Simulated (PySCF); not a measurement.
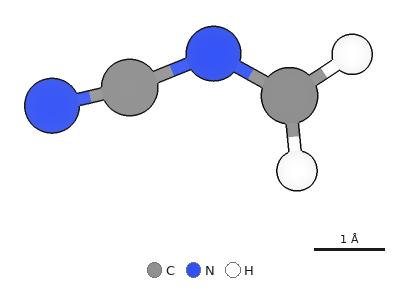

C2H2N2, before the relaxation. A ball-and-stick model, seen from a free direction.

The start comes from GFN2-xTB.

Level of theory: PBE0-D3(BJ)/def2-SVP geometry optimisation, gas phase in PySCF.

```xyz
6

C    -0.9182    0.1055    0.2969
N     0.1668   -0.5281    0.2471
C     1.2733   -0.2149   -0.3689
N     2.3126   -0.0914   -0.8471
H    -1.7254   -0.3308    0.8702
H    -1.1060    1.0617   -0.1935
```

### Predict the outcome.

Over 5 geometry steps the energy falls by 1.58 kcal/mol. The largest force component goes from 1.6 to 0.007 eV/Å. The atom that moves furthest after the best rigid fit is N4 (0.12 Å). By element the largest moves are N 0.12 Å, H 0.12 Å, C 0.03 Å. Near-neighbour distances that change, for instance: N2–C3 1.305 → 1.333 Å, C1–N2 1.257 → 1.273 Å, C1–H5 1.082 → 1.097 Å, C3–N4 1.151 → 1.163 Å. Among the angles between lasting bonds that change: C1–N2–C3 129.0° → 121.5°, N2–C3–N4 171.1° → 174.3°. The run took of the order of 6 core-seconds on a shared host.

Final geometry:

```xyz
6

C    -0.9012    0.0852    0.3030
N     0.1592   -0.6186    0.3059
C     1.2540   -0.2324   -0.3499
N     2.2582    0.0067   -0.8860
H    -1.7712   -0.2860    0.8591
H    -0.9958    1.0471   -0.2274
```

The end point in the same view:

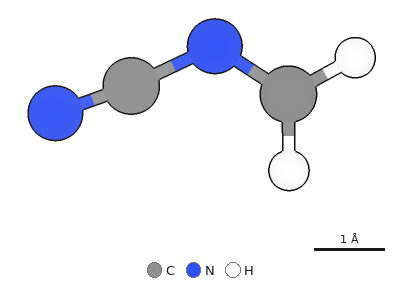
